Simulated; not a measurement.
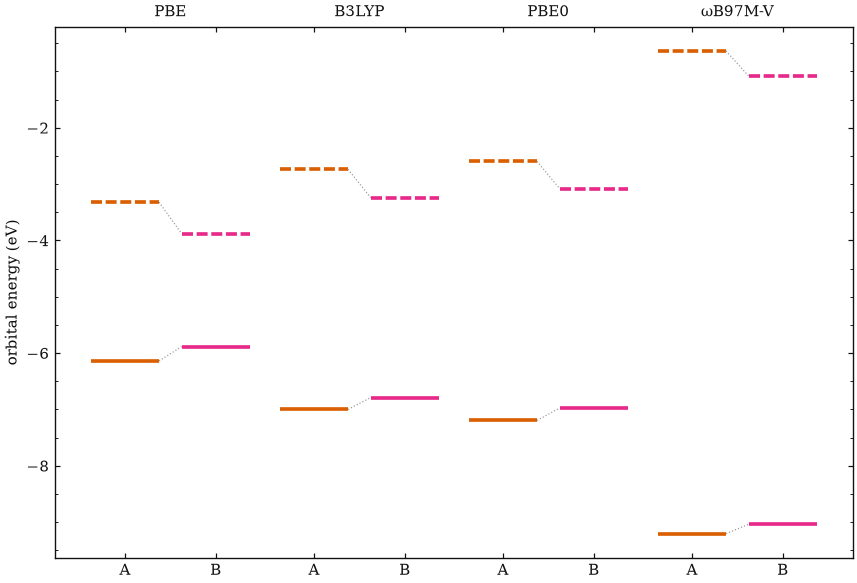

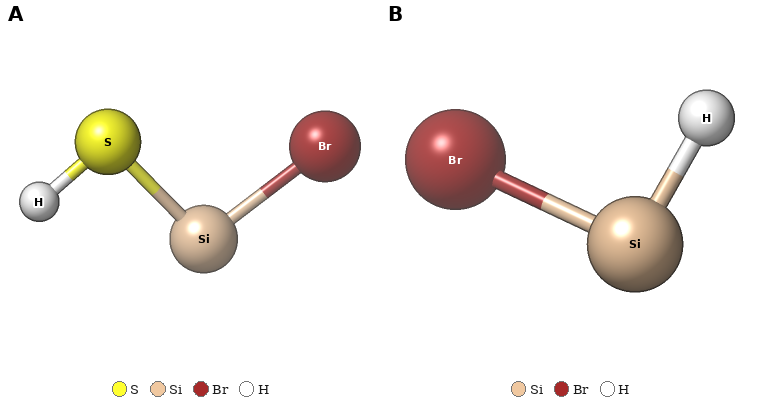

One change: A, SiHSBr (SMILES S[Si]Br), becomes B, SiHBr (SMILES [SiH]Br). SH on Si is replaced by H. HOMO (solid) and LUMO (dashed) computed in def2-TZVPP at PBE0-D4/def2-TZVP geometries, both minima by their frequencies, gas phase.

**What does the change do to HOMO and LUMO?**

PBE: the HOMO rises by 0.26 eV, the LUMO falls by 0.56 eV, and the separation goes from 2.82 to 2.00 eV. B3LYP: the HOMO rises by 0.21 eV, the LUMO falls by 0.51 eV, and the separation goes from 4.26 to 3.55 eV. PBE0: the HOMO rises by 0.22 eV, the LUMO falls by 0.48 eV, and the separation goes from 4.60 to 3.89 eV. ωB97M-V: the HOMO rises by 0.17 eV, the LUMO falls by 0.45 eV, and the separation goes from 8.57 to 7.95 eV.

**Do the functionals agree on the effect?**

They agree on the direction for both levels; the HOMO shift lies between 0.17 and 0.26 eV and the LUMO shift between −0.56 and −0.45 eV, while the separations themselves differ by up to 6.0 eV between functionals.
